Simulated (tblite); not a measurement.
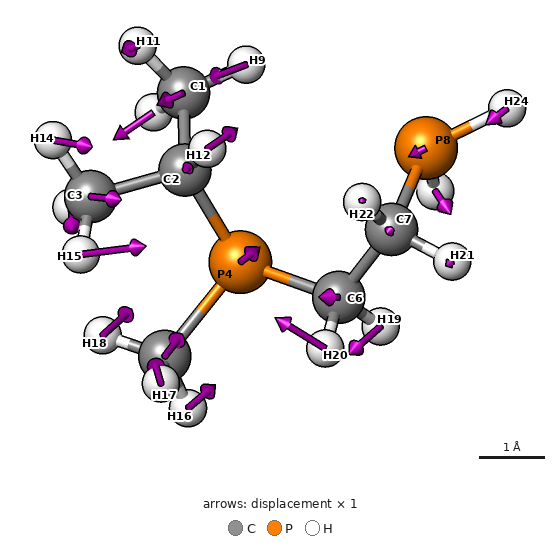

This is a relaxation of C6H16P2. The starting structure is drawn; purple arrows show the displacements, at their true length. The two geometries are superimposed by the best rigid fit.

Style: ball-and-stick. Shown face on.

Theory: GFN2-xTB geometry optimisation, gas phase (tblite 0.8.0). 

### Which element moves most?

Hydrogen: up to 1.30 Å, against 0.81 Å for carbon.

### What happened in the run?

The atom that moves furthest after the best rigid fit is an H atom (1.30 Å). By element the largest moves are H 1.30 Å, C 0.81 Å, P 0.51 Å. Some distances before and after: P–P 3.403 → 2.724 Å, H–P 1.444 → 1.393 Å, C–H 1.136 → 1.089 Å, C–P 1.827 → 1.872 Å. Among the angles between lasting bonds that change: C–P–H 113.4° → 95.1°, H–P–H 108.3° → 92.1°, C–P–C 116.7° → 101.3°. Groups turn about C–P by about 35°, C–C by about 30°. Over 193 geometry steps the energy falls by 49.3 kcal/mol.

Time and hardware: the GFN2-xTB geometry optimisation behind this (24 atoms in its input) took 1.5 s of wall time on one thread of Arm Neoverse V2, with a peak memory of 0.18 GiB. The host was shared with other jobs.
